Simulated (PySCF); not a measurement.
## Geometry relaxation of C3H8Si (charge +1)

C3H8Si, charge +1, multiplicity 2, computed with PBE0-D3(BJ)/def2-SVP geometry optimisation, gas phase (PySCF 2.14.0).

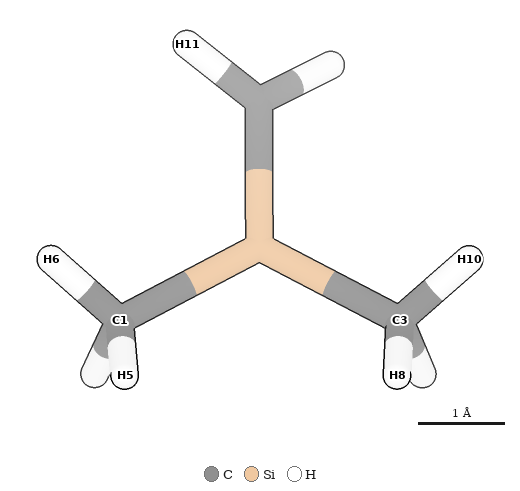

Figure 1. The starting structure (stick view, seen at a tilt; atoms are numbered from 1 in the order of the input). Bond lengths as drawn: C–H 1.08 to 1.09 Å and C–Si 1.83 to 1.88 Å.

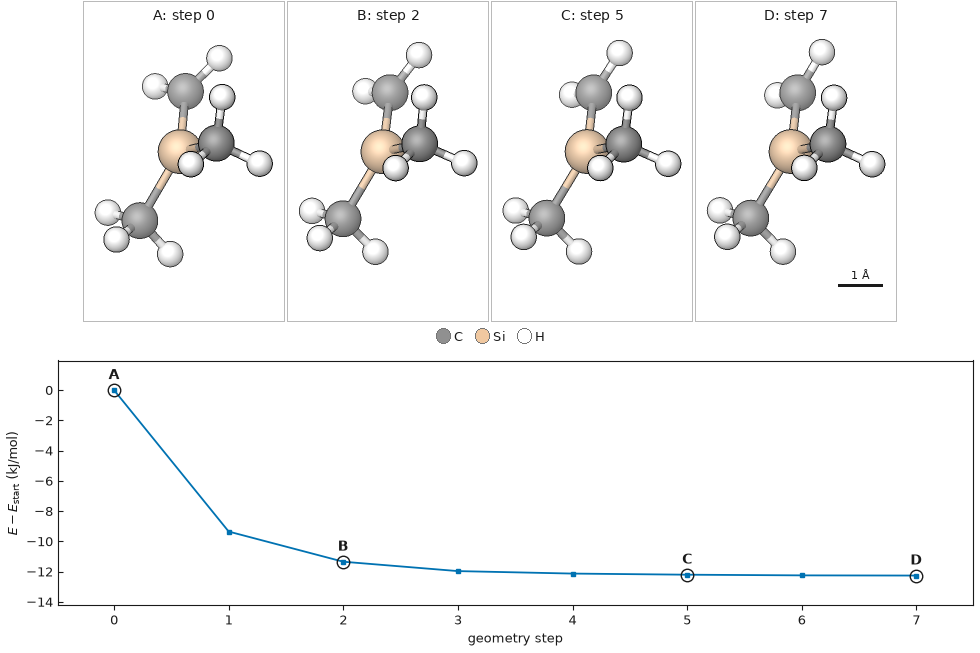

Figure 2. Frames of the relaxation (ball-and-stick view, seen at a tilt) above the curves, on which the letters mark them (steps are counted from 0).

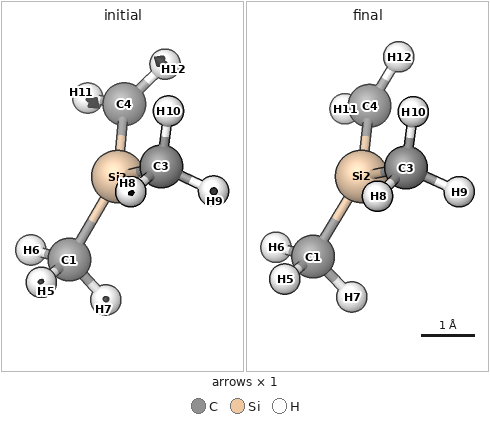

Figure 3. Before (left) and after (right) the relaxation, at one scale (ball-and-stick view, seen at a tilt). The black arrows give the displacements, at true length. Over 7 geometry steps the energy falls by 12.3 kJ/mol. Largest force component: 1.1 eV/Å at the start, 0.018 eV/Å at the end. H11 moves most after the best rigid fit: 0.34 Å. By element the largest moves are H 0.34 Å, C 0.07 Å, Si 0.03 Å. Among the contacts that change: C1–Si2 1.877 → 1.829 Å, Si2–C4 1.834 → 1.810 Å, C1–H7 1.090 → 1.107 Å, C4–H11 1.080 → 1.097 Å. Among the angles that change: Si2–C1–H7 111.2° → 108.4°, H5–C1–H6 107.8° → 110.0°. (Atoms are counted from 1 in the order of the input.)

These pictures come from the run below.

The input:
```
{"job": {"xc": "PBE0", "basis": "def2-SVP", "d3": "d3bj", "grid": 1, "kind": "geom"}, "charge": 1, "multiplicity": 2}
C     -1.372270    -1.189808    -1.495364
Si    -0.557036    -0.642625     0.104912
C     -1.522240     0.232029     1.457695
C      1.221216    -1.004028     0.371385
H     -2.126050    -0.474411    -1.826235
H     -0.646255    -1.305640    -2.300616
H     -1.874585    -2.149778    -1.374325
H     -2.270720     0.909924     1.045952
H     -2.052595    -0.487055     2.082380
H     -0.872291     0.813360     2.112386
H      1.907533    -1.191034    -0.441849
H      1.665517    -1.045102     1.355507
```

The first line tells a small driver script what to run in PySCF; the rest is the geometry in Å.

Launched with:
```bash
OMP_NUM_THREADS=1 python <driver script> task.json out
```

What the program printed:
```
step   0  E = -407.86680238  max force = 0.021810
step   1  E = -407.87036266  max force = 0.006116
step   2  E = -407.87112254  max force = 0.003087
step   3  E = -407.87135849  max force = 0.001091
step   4  E = -407.87142097  max force = 0.000654
step   5  E = -407.87144926  max force = 0.000556
step   6  E = -407.87146623  max force = 0.000508
step   7  E = -407.87147087  max force = 0.000343
optimisation converged
```

Trajectory as extended XYZ (Å, eV, eV/Å), 8 frames, from step=0 to step=7:
```
12
Properties=species:S:1:pos:R:3:forces:R:3 step=0 energy=-11098.62100
C    -1.3723   -1.1898   -1.4954    0.6030   0.5639   0.6697
Si   -0.5570   -0.6426    0.1049   -0.3455   0.0063  -0.0164
C    -1.5222    0.2320    1.4577    0.6737  -0.2741  -0.7358
C     1.2212   -1.0040    0.3714   -1.1215   0.2267  -0.1704
H    -2.1261   -0.4744   -1.8262   -0.3037   0.3080   0.0376
H    -0.6463   -1.3056   -2.3006    0.3622  -0.0667  -0.1793
H    -1.8746   -2.1498   -1.3743   -0.2016  -0.4546   0.2355
H    -2.2707    0.9099    1.0459   -0.2797   0.1405  -0.3111
H    -2.0526   -0.4871    2.0824   -0.2301  -0.4533   0.2162
H    -0.8723    0.8134    2.1124    0.3465   0.1018   0.1804
H     1.9075   -1.1910   -0.4419    0.3051  -0.1841  -0.5214
H     1.6655   -1.0451    1.3555    0.1918   0.0856   0.5949
12
Properties=species:S:1:pos:R:3:forces:R:3 step=1 energy=-11098.71789
C    -1.6041   -0.8150   -1.4676    0.1001  -0.0852   0.0063
Si   -0.5921   -0.6391    0.0534    0.1912  -0.0577   0.1958
C    -1.2197    0.0318    1.6455   -0.3145   0.1034  -0.2319
C     1.1301   -1.2157    0.0701   -0.0021   0.1177   0.0442
H    -2.3272    0.0015   -1.6208    0.0342   0.0172   0.0957
H    -0.9567   -0.9098   -2.3547   -0.0380   0.0061   0.0341
H    -2.1856   -1.7556   -1.3828    0.0239   0.0582   0.0088
H    -1.9964    0.7856    1.4296    0.0157  -0.0130   0.1073
H    -1.7085   -0.7643    2.2401    0.0447  -0.0232  -0.0736
H    -0.4347    0.4842    2.2701    0.0697  -0.0534  -0.0763
H     1.7152   -1.4952   -0.8158   -0.1009  -0.0500   0.0202
H     1.6790   -1.2430    1.0241   -0.0241  -0.0202  -0.1305
12
Properties=species:S:1:pos:R:3:forces:R:3 step=2 energy=-11098.73856
C    -1.5889   -0.8096   -1.4357    0.1356  -0.0859  -0.1289
Si   -0.5598   -0.6417    0.0635   -0.0660   0.0335   0.1587
C    -1.2487    0.0364    1.6171   -0.0753   0.0983  -0.0447
C     1.1562   -1.2184    0.0710   -0.0561   0.0628  -0.0177
H    -2.3057    0.0172   -1.5546    0.0135   0.0212   0.0499
H    -0.9634   -0.8995   -2.3370   -0.0553  -0.0056  -0.0299
H    -2.1770   -1.7432   -1.3434   -0.0079   0.0096  -0.0033
H    -2.0271    0.7857    1.3974    0.0275  -0.0172   0.0241
H    -1.7369   -0.7712    2.1940    0.0286  -0.0352  -0.0049
H    -0.4714    0.4855    2.2527    0.0109  -0.0222   0.0289
H     1.6878   -1.5261   -0.8370    0.0078  -0.0528   0.0143
H     1.7343   -1.2499    1.0033    0.0366  -0.0065  -0.0466
12
Properties=species:S:1:pos:R:3:forces:R:3 step=3 energy=-11098.74498
C    -1.5720   -0.8160   -1.4398    0.0384  -0.0221  -0.0429
Si   -0.5641   -0.6340    0.0724   -0.0217   0.0206   0.0288
C    -1.2588    0.0458    1.6210   -0.0122   0.0379  -0.0025
C     1.1496   -1.2107    0.0701   -0.0314   0.0035  -0.0081
H    -2.2861    0.0143   -1.5497   -0.0205   0.0106  -0.0062
H    -0.9526   -0.9051   -2.3446   -0.0063   0.0056  -0.0014
H    -2.1644   -1.7461   -1.3474   -0.0253  -0.0028  -0.0011
H    -2.0379    0.7961    1.4154    0.0010   0.0011  -0.0012
H    -1.7387   -0.7731    2.1889    0.0019  -0.0230   0.0110
H    -0.4774    0.4834    2.2605   -0.0035  -0.0093   0.0187
H     1.6508   -1.5558   -0.8415    0.0235  -0.0319   0.0023
H     1.7510   -1.2335    0.9859    0.0561   0.0098   0.0026
12
Properties=species:S:1:pos:R:3:forces:R:3 step=4 energy=-11098.74668
C    -1.5663   -0.8180   -1.4416   -0.0060   0.0075   0.0175
Si   -0.5636   -0.6304    0.0764    0.0034   0.0015  -0.0336
C    -1.2656    0.0506    1.6222    0.0265  -0.0134   0.0139
C     1.1514   -1.2095    0.0708   -0.0243  -0.0048   0.0124
H    -2.2796    0.0141   -1.5506   -0.0049  -0.0025  -0.0137
H    -0.9490   -0.9076   -2.3474    0.0124   0.0030   0.0035
H    -2.1643   -1.7450   -1.3492   -0.0083   0.0009   0.0015
H    -2.0448    0.8012    1.4202   -0.0032   0.0023  -0.0118
H    -1.7437   -0.7748    2.1837   -0.0048  -0.0021   0.0016
H    -0.4858    0.4816    2.2684   -0.0083   0.0000   0.0071
H     1.6389   -1.5851   -0.8368   -0.0006  -0.0123  -0.0008
H     1.7715   -1.2119    0.9750    0.0181   0.0200   0.0024
12
Properties=species:S:1:pos:R:3:forces:R:3 step=5 energy=-11098.74745
C    -1.5631   -0.8193   -1.4428   -0.0276   0.0174   0.0271
Si   -0.5641   -0.6285    0.0779    0.0092  -0.0022  -0.0261
C    -1.2680    0.0521    1.6231    0.0215  -0.0286   0.0151
C     1.1504   -1.2089    0.0733    0.0065  -0.0090   0.0030
H    -2.2747    0.0141   -1.5564    0.0058  -0.0056  -0.0108
H    -0.9428   -0.9112   -2.3463    0.0121  -0.0020   0.0040
H    -2.1653   -1.7437   -1.3504    0.0036   0.0018   0.0007
H    -2.0463    0.8035    1.4205   -0.0045   0.0027  -0.0058
H    -1.7479   -0.7762    2.1797   -0.0080   0.0093  -0.0047
H    -0.4907    0.4789    2.2750   -0.0058   0.0039  -0.0039
H     1.6265   -1.6093   -0.8301   -0.0041  -0.0052   0.0045
H     1.7851   -1.1863    0.9677   -0.0086   0.0174  -0.0031
12
Properties=species:S:1:pos:R:3:forces:R:3 step=6 energy=-11098.74791
C    -1.5620   -0.8199   -1.4426   -0.0211   0.0125   0.0111
Si   -0.5635   -0.6277    0.0778    0.0058  -0.0048  -0.0106
C    -1.2697    0.0519    1.6224    0.0099  -0.0243   0.0095
C     1.1507   -1.2087    0.0752    0.0261  -0.0034  -0.0033
H    -2.2703    0.0153   -1.5630    0.0088  -0.0019  -0.0027
H    -0.9380   -0.9164   -2.3432    0.0034  -0.0064   0.0016
H    -2.1681   -1.7415   -1.3492    0.0071  -0.0002   0.0002
H    -2.0462    0.8045    1.4172   -0.0011   0.0029  -0.0009
H    -1.7543   -0.7770    2.1742   -0.0065   0.0102  -0.0056
H    -0.4957    0.4759    2.2798   -0.0007   0.0048  -0.0060
H     1.6215   -1.6360   -0.8188   -0.0146   0.0008   0.0005
H     1.7949   -1.1552    0.9614   -0.0171   0.0098   0.0060
12
Properties=species:S:1:pos:R:3:forces:R:3 step=7 energy=-11098.74804
C    -1.5616   -0.8207   -1.4427   -0.0048   0.0021   0.0001
Si   -0.5631   -0.6281    0.0774   -0.0014  -0.0014   0.0039
C    -1.2699    0.0513    1.6215   -0.0017  -0.0099   0.0023
C     1.1512   -1.2080    0.0771    0.0176   0.0014  -0.0078
H    -2.2672    0.0160   -1.5672    0.0052   0.0011   0.0011
H    -0.9358   -0.9215   -2.3416   -0.0012  -0.0052  -0.0001
H    -2.1696   -1.7409   -1.3480    0.0025  -0.0002   0.0010
H    -2.0446    0.8054    1.4142    0.0007   0.0031   0.0013
H    -1.7587   -0.7760    2.1716   -0.0037   0.0054  -0.0026
H    -0.4970    0.4745    2.2806    0.0017   0.0018  -0.0037
H     1.6189   -1.6460   -0.8131   -0.0036  -0.0003   0.0019
H     1.7967   -1.1407    0.9614   -0.0112   0.0021   0.0027
```

Results in brief:

- outcome: converged
- total energy: −407.871471 hartree
- ⟨S²⟩: 0.753
- point group: C1
- hardware: 1 CPU thread, shared host
- wall time: 40 s
- peak memory: 0.47 GiB

Hardware: one thread of Arm Neoverse V1. The machine was shared with other jobs.
